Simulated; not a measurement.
# KZnF3 (001), KF faces on Ag(100): work function and capacitance, part 2 of 5

How does KZnF3 (001), KF faces on Ag(100) act as a gate dielectric or work-function layer?

Plane-wave DFT, PBE-D3(BJ), built-in PAW.

So far, work function, upper face (eV): step 2 (the bare metal) 4.24.

## (3) Film on the metal, relaxed, 15 atoms, units 1

System of this step: 1 unit of KZnF3 (001), KF faces on Ag(100). The cell holds 15 atoms: 8 Ag, 2 K, 4 F and 1 Zn. Its edges and angles: a = 4.050 Å, b = 4.050 Å, c = 31.887 Å, α = 90.0°, β = 90.0°, γ = 90.0°. Regions: metal, 8 atoms (8 Ag); film, 7 atoms (2 K, 4 F and 1 Zn). Vacuum lies along c.

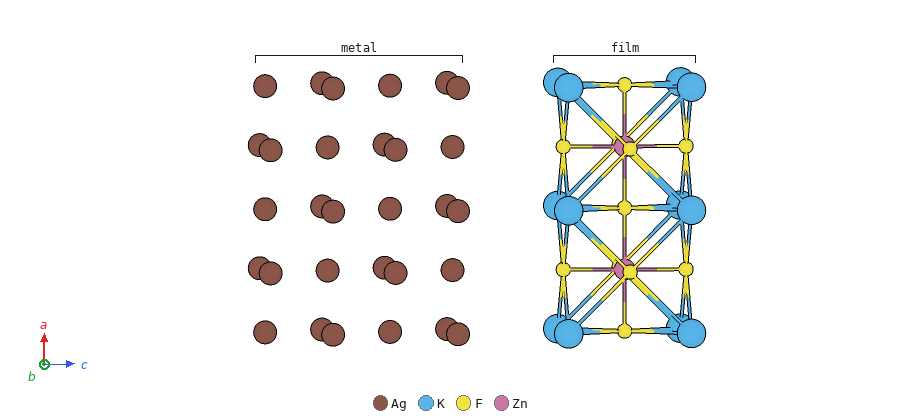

The cell of this step (silver brown, potassium blue, fluorine yellow, zinc pink). 2×1×1 cells are drawn. Some periodic images of atoms are drawn too.

The structure is relaxed first, because levels and dipoles at a surface follow the positions of the outer atoms.

The input, input.yaml:

```yaml
crystal:
  lattice:
    - [4.05, 0.0, 0.0]
    - [0.0, 4.05, 0.0]
    - [0.0, 0.0, 31.8874263866]
  atoms:
    - { symbol: Ag, position: [0.0, 0.5, 0.2822429095] }
    - { symbol: Ag, position: [0.5, 0.0, 0.2822429095] }
    - { symbol: Ag, position: [0.0, 0.0, 0.346880993] }
    - { symbol: Ag, position: [0.5, 0.5, 0.346880993] }
    - { symbol: Ag, position: [0.0, 0.5, 0.4115190765] }
    - { symbol: Ag, position: [0.5, 0.0, 0.4115190765] }
    - { symbol: Ag, position: [0.0, 0.0, 0.47615716] }
    - { symbol: Ag, position: [0.5, 0.5, 0.47615716] }
    - { symbol: K, position: [0.0, 0.0, 0.5907477812] }
    - { symbol: F, position: [0.5, 0.5, 0.5907477812] }
    - { symbol: Zn, position: [0.5, 0.5, 0.6542524359] }
    - { symbol: F, position: [0.0, 0.5, 0.6542524359] }
    - { symbol: F, position: [0.5, 0.0, 0.6542524359] }
    - { symbol: K, position: [0.0, 0.0, 0.7177570905] }
    - { symbol: F, position: [0.5, 0.5, 0.7177570905] }
kpoints:
  mp_grid: { grid: [8, 8, 1] }
hamiltonian:
  xc: pbe
  dispersion: d3bj
scf:
  occupations: { method: fermi_dirac, width: 0.1 }
  convergence: { dr2_threshold: 1.0e-09 }
efield:
  axis: 3
  dipole_correction: true
  ramp_position: 0.97
  ramp_width: 0.06
relax:
  f_tol: 0.01
  max_steps: 90
  constraints: [{ sites: [0, 1, 2, 3] }]
output:
  write_potential: true
  write_density: true
  volumetric_format: npy
```

Started as:

```
dft run input.yaml --threads 4 --pin off --max-ram 12288MiB --backend cpu --events-out ev --progress --plain --runs-dir out
```

Numbers of over 12 decimals in the logs are rounded to 6 here.

The log of the run:

```text
[...]
Crystal: 15 atoms, lattice volume = 523.034 Å³
Basis set: ecut = 420 eV, 10283 PW (Γ), exchange–correlation on 60×60×432 points (8 copies of the dense FFT grid, shifted against one another)
Bands: 126, of which v1, the nominal top of the filled ones, is band 105 counted from 1 (104 counted from 0)
Symmetry: 8 space group operations
[...]
k-points: 15 of 64
[...]
SCF iter   1: F=—  HF=-70361.974552 eV  |F-HF|=—  |Δ(HF+E_count)|=         —  Δρ=1.49e-3  dr2=2.17e-1  ethr=1.77e-3  p=0.078 e·Å  D=2.69e-2 V/Å  ΔV_dip=-0.86 eV  dr2_dipole=2.98e-2  V_vac-E_F(+/−)=3.26/4.12 eV  ⟨swp⟩=6.6  Hψ=7508  notcnv=0  defer=85
[...]
SCF iter  12: F=-70361.967941 eV  HF=-70361.967941 eV  |F-HF|=1.44e-9  |Δ(HF+E_count)|=   1.19e-8  Δρ=1.81e-7  dr2=1.95e-10  ethr=1.00e-12  p=0.035 e·Å  D=1.20e-2 V/Å  ΔV_dip=-0.38 eV  dr2_dipole=1.81e-11  V_vac-E_F(+/−)=3.85/4.23 eV  ⟨swp⟩=7.3  Hψ=9881  notcnv=0
SCF 1 converged in 12 iterations: F = -70361.967941 eV  dr2 = 1.95e-10
[...]
relax step   1: F+E_penalty+E_count = -70361.96794077 eV  Δ(F+E_penalty+E_count) = +0.000e0 eV  max|allowed force component| = 4.780e-1 eV/Å  Δτ_max = 0.0000 Å  (12 SCF iters, accepted)
[...]
SCF iter  11: F=-70361.992349 eV  HF=-70361.992349 eV  |F-HF|=1.91e-9  |Δ(HF+E_count)|=   1.35e-8  Δρ=3.44e-7  dr2=4.76e-10  ethr=1.00e-12  p=0.010 e·Å  D=3.60e-3 V/Å  ΔV_dip=-0.11 eV  dr2_dipole=8.13e-12  V_vac-E_F(+/−)=4.12/4.24 eV  ⟨swp⟩=8.0  Hψ=10598  notcnv=0
SCF 2 converged in 11 iterations: F = -70361.992349 eV  dr2 = 4.76e-10
relax step   2: F+E_penalty+E_count = -70361.99234900 eV  Δ(F+E_penalty+E_count) = -2.441e-2 eV  max|allowed force component| = 2.914e-1 eV/Å  Δτ_max = 0.1949 Å  (11 SCF iters, accepted)
SCF iter   1: F=—  HF=-70362.104492 eV  |F-HF|=—  |Δ(HF+E_count)|=         —  Δρ=8.34e-3  dr2=2.35e-1  ethr=7.12e-4  p=0.010 e·Å  D=3.60e-3 V/Å  ΔV_dip=-0.11 eV  dr2_dipole=1.93e-3  V_vac-E_F(+/−)=4.14/4.25 eV  ⟨swp⟩=5.1  Hψ=5609  notcnv=0  defer=158
[...]
SCF iter  11: F=-70362.038808 eV  HF=-70362.038808 eV  |F-HF|=3.20e-10  |Δ(HF+E_count)|=   5.52e-9  Δρ=4.64e-7  dr2=9.59e-10  ethr=1.00e-12  p=0.030 e·Å  D=1.03e-2 V/Å  ΔV_dip=-0.33 eV  dr2_dipole=1.14e-11  V_vac-E_F(+/−)=3.91/4.24 eV  ⟨swp⟩=8.0  Hψ=10569  notcnv=0
SCF 3 converged in 11 iterations: F = -70362.038808 eV  dr2 = 9.59e-10
relax step   3: F+E_penalty+E_count = -70362.03880838 eV  Δ(F+E_penalty+E_count) = -4.646e-2 eV  max|allowed force component| = 1.546e-1 eV/Å  Δτ_max = 0.1915 Å  (11 SCF iters, accepted)
[...]
relax step   4: F+E_penalty+E_count = -70362.07097562 eV  Δ(F+E_penalty+E_count) = -3.217e-2 eV  max|allowed force component| = 1.277e-1 eV/Å  Δτ_max = 0.1969 Å  (12 SCF iters, accepted)
[...]
relax step   5: F+E_penalty+E_count = -70362.09521130 eV  Δ(F+E_penalty+E_count) = -2.424e-2 eV  max|allowed force component| = 3.974e-2 eV/Å  Δτ_max = 0.1950 Å  (12 SCF iters, accepted)
[...]
relax step   6: F+E_penalty+E_count = -70362.10352894 eV  Δ(F+E_penalty+E_count) = -8.318e-3 eV  max|allowed force component| = 8.146e-2 eV/Å  Δτ_max = 0.1950 Å  (12 SCF iters, accepted)
[...]
relax step   7: F+E_penalty+E_count = -70362.10442920 eV  Δ(F+E_penalty+E_count) = -9.003e-4 eV  max|allowed force component| = 3.862e-2 eV/Å  Δτ_max = 0.0322 Å  (10 SCF iters, accepted)
[...]
relax step   8: F+E_penalty+E_count = -70362.10478048 eV  Δ(F+E_penalty+E_count) = -3.513e-4 eV  max|allowed force component| = 1.173e-2 eV/Å  Δτ_max = 0.0106 Å  (9 SCF iters, accepted)
SCF iter   1: F=—  HF=-70362.104148 eV  |F-HF|=—  |Δ(HF+E_count)|=         —  Δρ=3.13e-4  dr2=2.79e-4  ethr=1.17e-6  p=0.105 e·Å  D=3.63e-2 V/Å  ΔV_dip=-1.16 eV  dr2_dipole=2.54e-6  V_vac-E_F(+/−)=3.06/4.22 eV  ⟨swp⟩=3.1  Hψ=3544  notcnv=0  defer=154
[...]
SCF iter   8: F=-70362.104849 eV  HF=-70362.104849 eV  |F-HF|=4.95e-10  |Δ(HF+E_count)|=   1.99e-9  Δρ=1.89e-7  dr2=5.13e-10  ethr=1.00e-12  p=0.106 e·Å  D=3.65e-2 V/Å  ΔV_dip=-1.17 eV  dr2_dipole=1.69e-10  V_vac-E_F(+/−)=3.05/4.22 eV  ⟨swp⟩=7.0  Hψ=9872  notcnv=0
SCF 9 converged in 8 iterations: F = -70362.104849 eV  dr2 = 5.13e-10
relax step   9: F+E_penalty+E_count = -70362.10484941 eV  Δ(F+E_penalty+E_count) = -6.893e-5 eV  max|allowed force component| = 3.022e-3 eV/Å  Δτ_max = 0.0065 Å  (8 SCF iters, accepted)
NSCF: frozen V_eff on 15 k-points
[...]
SCF converged after 8 iterations
Free energy (F): -70362.104849 eV
[...]
Internal energy: -70362.005301 eV  (E = F + TS)
E sigma→0 (E₀):  -70362.055075 eV
Entropy (-TS):   -0.099549 eV (-6.637 meV/atom)
Fermi energy:    3.770325 eV
Dipole field:    D = 0.036557 V/Å  (p = 0.105666 e·Å, saw-weighted, corrected)
Work function:   Φ+ = 3.0513 eV   Φ− = 4.2169 eV
[...]
--- Forces (eV/Å), atoms counted from 1 ---
  atom   1  Ag    -0.00000000     0.00000000     0.03554799
  atom   2  Ag     0.00000000     0.00000000     0.03554799
  atom   3  Ag     0.00000000     0.00000000    -0.03942356
  atom   4  Ag     0.00000000     0.00000000    -0.02863573
  atom   5  Ag     0.00000000     0.00000000    -0.00000878
  atom   6  Ag     0.00000000     0.00000000    -0.00000878
  atom   7  Ag     0.00000000     0.00000000     0.00101209
  atom   8  Ag    -0.00000000     0.00000000    -0.00069946
  atom   9  K      0.00000000     0.00000000    -0.00013406
  atom  10  F     -0.00000000     0.00000000    -0.00231317
  atom  11  Zn    -0.00000000     0.00000000     0.00302153
  atom  12  F      0.00000000     0.00000000    -0.00082252
  atom  13  F     -0.00000000     0.00000000    -0.00082252
  atom  14  K      0.00000000     0.00000000    -0.00056455
  atom  15  F      0.00000000     0.00000000    -0.00167540
  max |Σ_I F_I| component: 2.11e-5 eV/Å
--- Band table (eV; the first three rows and the last of 15) ---
  k-point 0: bands = [... 101 lower, 1.1419, 1.2162, 1.2955, 3.5524, 5.0231, 5.9109, 6.2411, 6.2411, ... 17 higher]
  k-point 1: bands = [... 101 lower, 1.0794, 1.1451, 1.4884, 3.7864, 5.2113, 5.3458, 6.0948, 6.6320, ... 17 higher]
  k-point 2: bands = [... 101 lower, 0.9044, 0.9575, 2.0903, 3.4456, 4.4020, 5.0230, 6.1665, 6.5981, ... 17 higher]
  k-point 14: bands = [... 101 lower, 3.2317, 3.3607, 3.3607, 3.4466, 3.8557, 3.8557, 3.9167, 3.9300, ... 17 higher]
--- Relaxed structure (9 steps of the walk, 9 accepted, 0 SCFs on fresh bases) ---
  F+E_penalty+E_count = -70362.10484941 eV   max|allowed force component| = 3.022e-3 eV/Å
  atoms:
    - { symbol: Ag, position: [0.0, 0.5, 0.2822429095] }
    - { symbol: Ag, position: [0.5, 0.0, 0.2822429095] }
    - { symbol: Ag, position: [0.0, 0.0, 0.346880993] }
    - { symbol: Ag, position: [0.5, 0.5, 0.346880993] }
    - { symbol: Ag, position: [0, 0.5, 0.411768] }
    - { symbol: Ag, position: [0.5, 0.0, 0.411768] }
    - { symbol: Ag, position: [0, 0.0, 0.473114] }
    - { symbol: Ag, position: [0.5, 0.5, 0.479049] }
    - { symbol: K, position: [0, 0.0, 0.572748] }
    - { symbol: F, position: [0.5, 0.5, 0.567900] }
    - { symbol: Zn, position: [0.5, 0.5, 0.632630] }
    - { symbol: F, position: [0, 0.5, 0.632863] }
    - { symbol: F, position: [0.5, 0.0, 0.632863] }
    - { symbol: K, position: [0, 0.0, 0.693618] }
    - { symbol: F, position: [0.5, 0.5, 0.697268] }
```

Run time: 5.4 min. Hardware: 4 threads of Arm Neoverse V1, shared host; peak memory 1.9 GiB; 21 min of CPU time.

Relaxation path:

```
step  energy less that of the first step (eV)  largest force component (eV/Å)
   1                                   0.0000                          0.4780
   2                                  -0.0244                          0.2914
   3                                  -0.0709                          0.1546
   4                                  -0.1030                          0.1277
   5                                  -0.1273                          0.0397
   6                                  -0.1356                          0.0815
   7                                  -0.1365                          0.0386
   8                                  -0.1368                          0.0117
   9                                  -0.1369                          0.0030
```

Forces are held to the 8 operations that the run works with; a distortion that breaks them can't arise in this run.

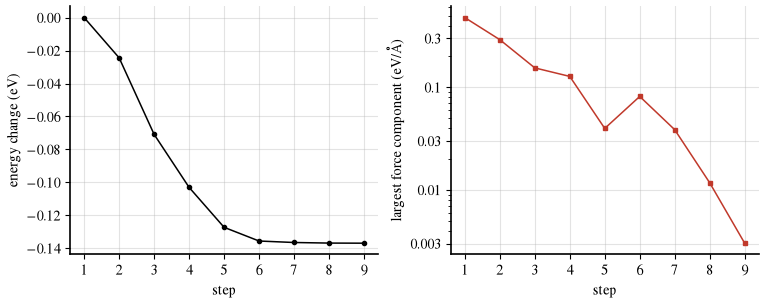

Energy and largest force along the relaxation.

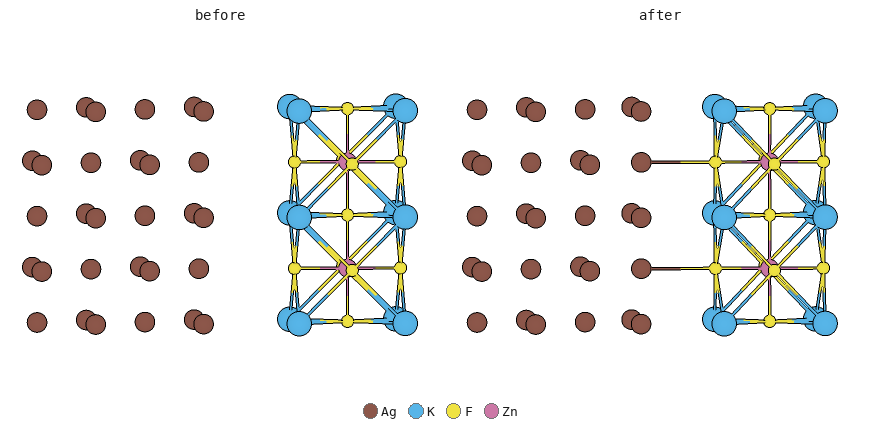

The structure before and after the relaxation, drawn at the same scale.

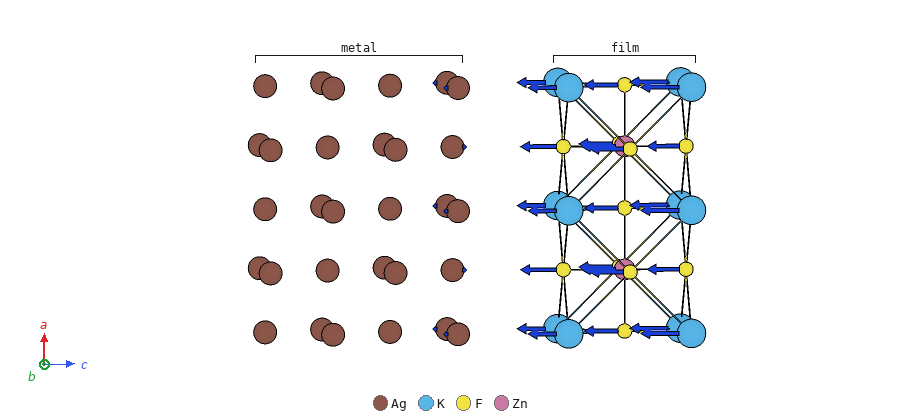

Displacements in the relaxation, exaggerated; the longest in the cell stands for 0.77 Å. 2×1×1 cells are drawn. Some periodic images of atoms are drawn too.

The atoms that moved most (Å):

```
atom     dx     dy      dz  length
 K14  0.000  0.000  -0.770   0.770
 F10  0.000  0.000  -0.729   0.729
Zn11  0.000  0.000  -0.689   0.689
 F12  0.000  0.000  -0.682   0.682
 F13  0.000  0.000  -0.682   0.682
 F15  0.000  0.000  -0.653   0.653
  K9  0.000  0.000  -0.574   0.574
 Ag7  0.000  0.000  -0.097   0.097
```

This step gave:

- energy at zero smearing: -70362.0551 eV
- work function, upper face: 3.051 eV
- work function, lower face: 4.217 eV
- dipole along the normal: 0.1057 e·Å
- step between the vacuum levels: -1.166 eV

Running mean over 2.061 and then 4.05 Å of the planar mean; the ramp of the sawtooth is left out. Electron's electrostatic potential energy less the Fermi level against z:

```
z (Å)  electron's electrostatic potential energy less the Fermi level (eV)
    4                                                                 4.21
    6                                                                 3.47
    8                                                                -1.14
   10                                                                -5.60
   12                                                                -6.19
   14                                                                -5.85
   16                                                                -3.09
   18                                                                -1.93
   20                                                                -3.33
   22                                                                -1.83
   24                                                                 1.39
   26                                                                 3.03
   28                                                                 3.05
```

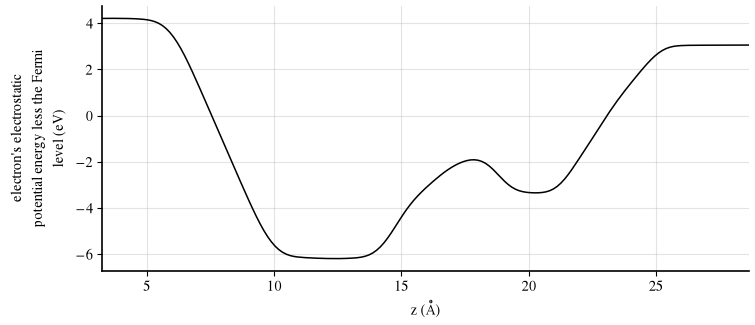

Electron's electrostatic potential energy less the Fermi level, plotted against z.

The relaxation took 9 steps and lowered the energy by 0.14 eV; the largest force on the free atoms ends at 0.0030 eV/Å.

The work function is now 3.05 eV, -1.18 eV from the bare metal.

## (4) Single point, 15 atoms, units 1, field 0.1 V/Å

A sawtooth potential applies the field, turning back in the middle of the vacuum. With the dipole correction the typed value is the field outside the slab. The induced dipole is small, so the SCF threshold is tight.

The input, input.yaml:

```yaml
crystal:
  lattice:
    - [4.05, 0.0, 0.0]
    - [0.0, 4.05, 0.0]
    - [0.0, 0.0, 31.8874263866]
  atoms:
    - { symbol: Ag, position: [0.0, 0.5, 0.2822429095] }
    - { symbol: Ag, position: [0.5, 0.0, 0.2822429095] }
    - { symbol: Ag, position: [0.0, 0.0, 0.346880993] }
    - { symbol: Ag, position: [0.5, 0.5, 0.346880993] }
    - { symbol: Ag, position: [0.0, 0.5, 0.4117683131] }
    - { symbol: Ag, position: [0.5, 0.0, 0.4117683131] }
    - { symbol: Ag, position: [0.0, 0.0, 0.473113837] }
    - { symbol: Ag, position: [0.5, 0.5, 0.479048704] }
    - { symbol: K, position: [0.0, 0.0, 0.5727479537] }
    - { symbol: F, position: [0.5, 0.5, 0.5678998131] }
    - { symbol: Zn, position: [0.5, 0.5, 0.6326296778] }
    - { symbol: F, position: [0.0, 0.5, 0.6328628875] }
    - { symbol: F, position: [0.5, 0.0, 0.6328628875] }
    - { symbol: K, position: [0.0, 0.0, 0.6936177602] }
    - { symbol: F, position: [0.5, 0.5, 0.6972679468] }
kpoints:
  mp_grid: { grid: [8, 8, 1] }
hamiltonian:
  xc: pbe
  dispersion: d3bj
scf:
  occupations: { method: fermi_dirac, width: 0.1 }
  convergence: { dr2_threshold: 1.0e-10 }
efield:
  axis: 3
  dipole_correction: true
  ramp_position: 0.97
  ramp_width: 0.06
  amplitude: 0.1
output:
  write_potential: true
  write_density: true
  volumetric_format: npy
```

The log of the run:

```text
[...]
Crystal: 15 atoms, lattice volume = 523.034 Å³
Basis set: ecut = 420 eV, 10283 PW (Γ)
Bands: 126, of which v1, the nominal top of the filled ones, is band 105 counted from 1 (104 counted from 0)
Symmetry: 8 space group operations
[...]
k-points: 15 of 64
[...]
SCF iter   1: F=—  HF=-70367.948947 eV  |F-HF|=—  |Δ(HF+E_count)|=         —  Δρ=5.82e-2  dr2=2.10e1  ethr=3.10e-3  p=0.146 e·Å  D=5.05e-2 V/Å  ΔV_dip=-1.61 eV  dr2_dipole=9.99e-1  V_vac-E_F(+/−)=5.37/4.05 eV  ⟨swp⟩=6.5  Hψ=7602  notcnv=0  defer=100
[...]
SCF iter  16: F=-70362.121216 eV  HF=-70362.121216 eV  |F-HF|=2.04e-10  |Δ(HF+E_count)|=  8.73e-11  Δρ=7.94e-8  dr2=4.23e-11  ethr=1.00e-12  p=0.223 e·Å  D=7.73e-2 V/Å  ΔV_dip=-2.46 eV  dr2_dipole=2.35e-13  V_vac-E_F(+/−)=4.04/3.57 eV  ⟨swp⟩=16.4  Hψ=8011  notcnv=0
SCF 1 converged in 16 iterations: F = -70362.121216 eV  dr2 = 4.23e-11
[...]
SCF converged after 16 iterations
Free energy (F): -70362.121216 eV
[...]
Internal energy: -70362.021585 eV  (E = F + TS)
E sigma→0 (E₀):  -70362.071400 eV
Entropy (-TS):   -0.099631 eV (-6.642 meV/atom)
Fermi energy:    3.628769 eV
Dipole field:    D = 0.077260 V/Å  (p = 0.223319 e·Å, saw-weighted, corrected)
Work function:   not extracted (applied field tilts the vacuum); planar V_es + V_field profile in the machine report
[...]
--- Band table (eV; the first three rows and the last of 15) ---
  k-point 0: bands = [... 101 lower, 1.0100, 1.0774, 1.1521, 3.4082, 4.8876, 6.0877, 6.1001, 6.1001, ... 17 higher]
  k-point 1: bands = [... 101 lower, 0.9402, 1.0021, 1.3533, 3.6420, 5.0702, 5.2091, 6.2838, 6.4910, ... 17 higher]
  k-point 2: bands = [... 101 lower, 0.7635, 0.9280, 1.9527, 3.3045, 4.2569, 4.8819, 6.0265, 6.7866, ... 17 higher]
  k-point 14: bands = [... 101 lower, 3.0912, 3.2185, 3.2185, 3.3060, 3.7197, 3.7197, 3.7710, 3.7843, ... 17 higher]
```

Run time: 64 s. Hardware: 4 threads; peak memory 2.1 GiB.

In the SCF lines HF is the Harris–Foulkes energy and dr2 the Hartree energy of the density residual, in eV; the loop may stop once dr2 is under the threshold and the program's other checks hold. Hψ counts applications of the Hamiltonian.

Numbers from this step:

```yaml
energy_at_zero_smearing: -70362.0714 eV
dipole_along_the_normal: 0.2233 e·Å
```

The dipole is 0.223 e·Å.

## (5) Single point, 15 atoms, units 1, field -0.1 V/Å

Changes to input.yaml since step 4:

```diff
@@ -34,3 +34,3 @@
   ramp_width: 0.06
-  amplitude: 0.1
+  amplitude: -0.1
 output:
```

The log of the run:

```text
[...]
Crystal: 15 atoms, lattice volume = 523.034 Å³
Basis set: ecut = 420 eV, 10283 PW (Γ)
Bands: 126, of which v1, the nominal top of the filled ones, is band 105 counted from 1 (104 counted from 0)
Symmetry: 8 space group operations
[...]
k-points: 15 of 64
[...]
SCF iter   1: F=—  HF=-70367.906371 eV  |F-HF|=—  |Δ(HF+E_count)|=         —  Δρ=5.81e-2  dr2=2.09e1  ethr=3.10e-3  p=-0.146 e·Å  D=-5.05e-2 V/Å  ΔV_dip=1.61 eV  dr2_dipole=9.01e-1  V_vac-E_F(+/−)=4.00/5.33 eV  ⟨swp⟩=6.5  Hψ=7603  notcnv=0  defer=94
[...]
SCF iter  17: F=-70362.100088 eV  HF=-70362.100088 eV  |F-HF|=1.46e-10  |Δ(HF+E_count)|=  5.68e-10  Δρ=9.24e-8  dr2=4.44e-11  ethr=1.00e-12  p=-0.012 e·Å  D=-4.13e-3 V/Å  ΔV_dip=0.13 eV  dr2_dipole=3.12e-14  V_vac-E_F(+/−)=2.00/4.81 eV  ⟨swp⟩=15.0  Hψ=8658  notcnv=0
SCF 1 converged in 17 iterations: F = -70362.100088 eV  dr2 = 4.44e-11
[...]
SCF converged after 17 iterations
Free energy (F): -70362.100088 eV
[...]
Internal energy: -70362.000620 eV  (E = F + TS)
E sigma→0 (E₀):  -70362.050354 eV
Entropy (-TS):   -0.099468 eV (-6.631 meV/atom)
Fermi energy:    3.910318 eV
Dipole field:    D = -0.004132 V/Å  (p = -0.011945 e·Å, saw-weighted, corrected)
Work function:   not extracted (applied field tilts the vacuum); planar V_es + V_field profile in the machine report
[...]
--- Band table (eV; the first three rows and the last of 15) ---
  k-point 0: bands = [... 101 lower, 1.2738, 1.3536, 1.4375, 3.6942, 5.1503, 5.6897, 6.3807, 6.3807, ... 17 higher]
  k-point 1: bands = [... 101 lower, 1.2172, 1.2867, 1.6231, 3.9285, 5.3509, 5.4706, 5.8635, 6.6810, ... 17 higher]
  k-point 2: bands = [... 101 lower, 1.0323, 1.0440, 2.2271, 3.5853, 4.5449, 5.1627, 6.2459, 6.3878, ... 17 higher]
  k-point 14: bands = [... 101 lower, 3.3708, 3.5015, 3.5015, 3.5856, 3.9904, 3.9904, 4.0612, 4.0744, ... 17 higher]
```

Run time: 69 s. Hardware: 4 threads; peak memory 2.1 GiB; 4.6 min of CPU time.

This step gave:

```
energy at zero smearing : -70362.0504 eV
dipole along the normal : -0.01194 e·Å
```

The dipole is -0.0119 e·Å.

[end of part 2 of 5]

[Logs are printed without paths, hosts, clocks, repeated set-up lines and the standing remarks that a program may print on its own settings, such as how far it seeks lower states.]

[Hosts, paths, dates, database ids (printed as entryN), source tags and the programs' standing remarks are cut or masked in the printed files.]

[Maps of the electrostatic potential energy from the program leave out the sawtooth potential of an applied field or a dipole correction, so their vacuum need not be flat; planar profiles and work functions include it.]
